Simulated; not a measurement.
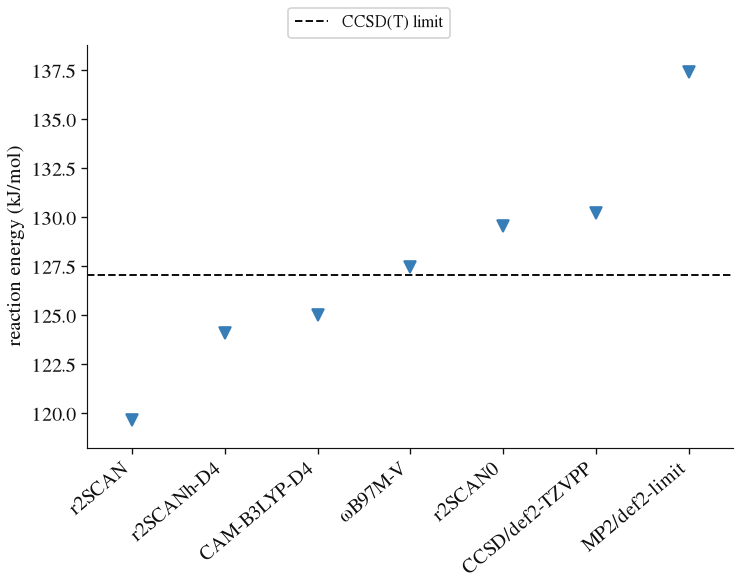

Electronic reaction energy of CH₉SbSi₂ (C[SiH]([SiH3])[SbH2]) + SiPH₅O ([SiH3]OP) → SbPH₄O (P[O][SbH2]) + CH₁₀Si₃ (C[SiH]([SiH3])[SiH3]) (SMILES in brackets) at several levels (functionals in def2-TZVPP unless a basis is named), isolated molecules at PBE0-D4 triple-zeta geometries, minima by their frequencies, no zero-point or thermal terms. The line is frozen-core CCSD(T) at the basis limit (MP2 extrapolated from triple and quadruple zeta, plus CCSD(T) less MP2 in a smaller set). No dispersion term is added to r2SCAN and r2SCAN0. The distance of CCSD/def2-TZVPP to the limit includes basis error. Core potentials past Kr.

**What do zero-point energy and temperature add?**

Zero-point change −3.1 kJ/mol; at 298.15 K and 1 bar the CCSD(T) limit plus thermal terms gives an enthalpy of reaction of 124.0 and a free energy of 124.8 kJ/mol (harmonic PBE0-D4 modes, ideal gas).

**Give the values.**

| level | kJ/mol | less CCSD(T) limit |
| --- | --- | --- |
| r2SCAN | 119.7 | −7.4 |
| r2SCANh-D4 | 124.1 | −3.0 |
| CAM-B3LYP-D4 | 125.0 | −2.1 |
| ωB97M-V | 127.5 | 0.4 |
| r2SCAN0 | 129.5 | 2.5 |
| CCSD/def2-TZVPP | 130.2 | 3.2 |
| MP2/def2-limit | 137.4 | 10.3 |
| CCSD(T) limit | 127.1 | 0.0 |

Caveats: outer-core shells are correlated without core-valence functions, which makes the correlated values less sure; spin-orbit coupling is left out, and with Sb it can shift these values.
